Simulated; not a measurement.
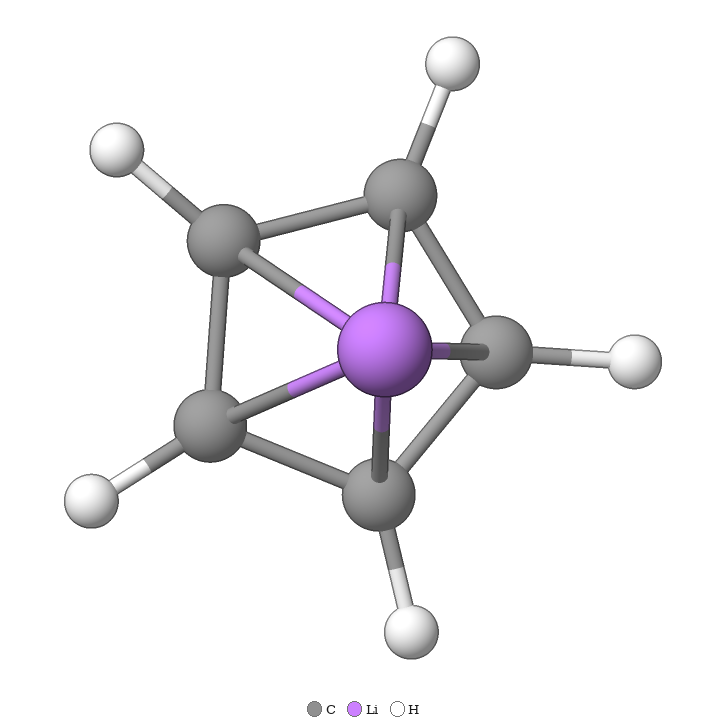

Starting geometry of the run.

The calculation was set up as follows.

```yaml
crystal:
  periodic: [false, false, false]
  atoms:
    - {symbol: C, position_ang: [-0.803631, -0.824679, -0.372559]}
    - {symbol: C, position_ang: [-0.293022, -0.705204, 0.938771]}
    - {symbol: C, position_ang: [0.456328, 0.489788, 1.008193]}
    - {symbol: C, position_ang: [0.408929, 1.108955, -0.260301]}
    - {symbol: C, position_ang: [-0.369674, 0.296484, -1.113543]}
    - {symbol: Li, position_ang: [1.282052, -0.779008, -0.427747]}
    - {symbol: H, position_ang: [-1.434657, -1.622745, -0.738583]}
    - {symbol: H, position_ang: [-0.464526, -1.395786, 1.752934]}
    - {symbol: H, position_ang: [0.959004, 0.874362, 1.884874]}
    - {symbol: H, position_ang: [0.869099, 2.050790, -0.525438]}
    - {symbol: H, position_ang: [-0.609882, 0.507044, -2.146613]}
basis:
  gaussian: {orbitals: "6-31G*"}
magnetization: {spin_polarized: true, initial_magnetization: 0}
hamiltonian: {xc: {name: PBE}, dispersion: d3bjatm}
md: {timestep: 0.5 fs, n_steps: 50, ensemble: nve, temperature: 500, initial_velocities: maxwell_boltzmann, seed: 372}
```

Command:

```sh
dft run in.yaml --threads 2 --pin off --events-out ev --progress --plain --max-ram 32768MiB --backend cpu
```

Output (its end):

```
mean field -5463.60569485 eV, -200.7838059208 hartree, gradient 2.4e-5 eV, S^2 0.000000; 1 other end points of the search recorded, 0 dependent functions left out
the calculation of the forces begins
reference -5463.60576081 eV, -200.7838083448 hartree; 19, 19 occupied and 81, 81 virtual orbitals, 1154 factors
md step    50: t =    25.00 fs  T =   259.0 K  F+E_penalty+E_count = -5463.84883954 eV  E_kin = 0.301295 eV  conserved = -5463.54754501 eV  (34 SCF iters)
Total energy: -5463.84890550 eV, -200.7927437472 hartree
Atom 0 at    -0.834438    -0.790061    -0.360038 Å, force    -0.609941    -1.932387    -0.528429 eV/Å
Atom 1 at    -0.298732    -0.719399     0.955121 Å, force    -0.376744    -1.276735     1.036406 eV/Å
Atom 2 at     0.439821     0.484232     1.006939 Å, force     0.811203     0.311436     0.954518 eV/Å
Atom 3 at     0.385814     1.066113    -0.266714 Å, force     2.006588     3.051000     0.032496 eV/Å
Atom 4 at    -0.368150     0.305221    -1.109083 Å, force    -1.158019    -0.611805    -2.685147 eV/Å
Atom 5 at     1.383914    -0.735534    -0.442690 Å, force    -0.477236    -0.139903     0.117503 eV/Å
Atom 6 at    -1.445704    -1.618346    -0.769567 Å, force     0.186556     0.326598     0.284750 eV/Å
Atom 7 at    -0.438645    -1.499580     1.782346 Å, force     0.098346     1.189972    -1.084815 eV/Å
Atom 8 at     0.994183     0.935368     1.829287 Å, force    -0.049462    -0.194363     0.292366 eV/Å
Atom 9 at     0.924131     1.975264    -0.619940 Å, force    -0.321801    -0.305126     0.538696 eV/Å
Atom 10 at    -0.527156     0.550871    -2.197873 Å, force    -0.109490    -0.418686     1.041657 eV/Å
Dipole moment:     0.699855    -0.371752    -0.245855 e Å
```

The run converged.

Cost: the run behind this (11 atoms in its input) needed 3.9 min (wall time) on 2 threads (processor not recorded). The program was a development build.
